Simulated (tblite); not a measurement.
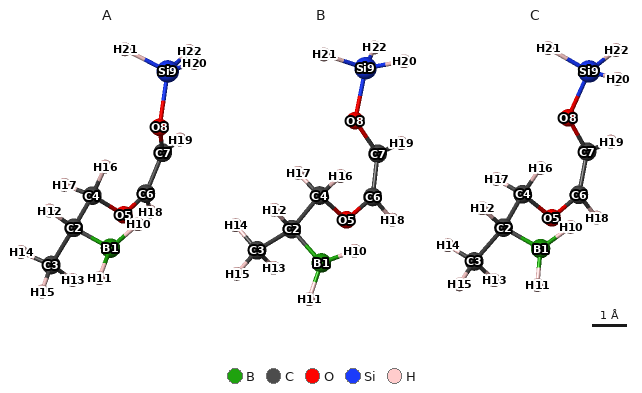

3 geometries from one relaxation of C₅H₁₃BO₂Si, in shuffled order. The picture is a ball-and-stick view, seen from a free direction.

Method: GFN2-xTB geometry optimisation, gas phase (tblite 0.8.0). 

Question: Put them in the order of the run, from the start to the converged end.

Answer: A, C, B. They are steps 0, 74, 187, at +0.757 eV, +0.032 eV relative to the last. Over 187 geometry steps the energy falls by 0.757 eV. The largest move after the best rigid fit is that of H18, 1.16 Å. By element the largest moves are H 1.16 Å, O 0.71 Å, Si 0.60 Å, C 0.57 Å, B 0.46 Å. Among the contacts that change: O8–Si9 1.707 → 1.621 Å, B1–H11 1.210 → 1.168 Å, C3–H13 1.115 → 1.087 Å, C2–C3 1.508 → 1.533 Å. Among the angles between lasting bonds that change: O8–Si9–H21 109.2° → 98.9°, C4–O5–C6 126.1° → 118.4°, H20–Si9–H21 106.0° → 113.6°. Among other motions, groups turn about O8–Si9 by about 65°, O5–C6 by about 45°, C7–O8 by about 35°. The run took 2.8 s on 1 thread of Arm Neoverse N1 (shared host).
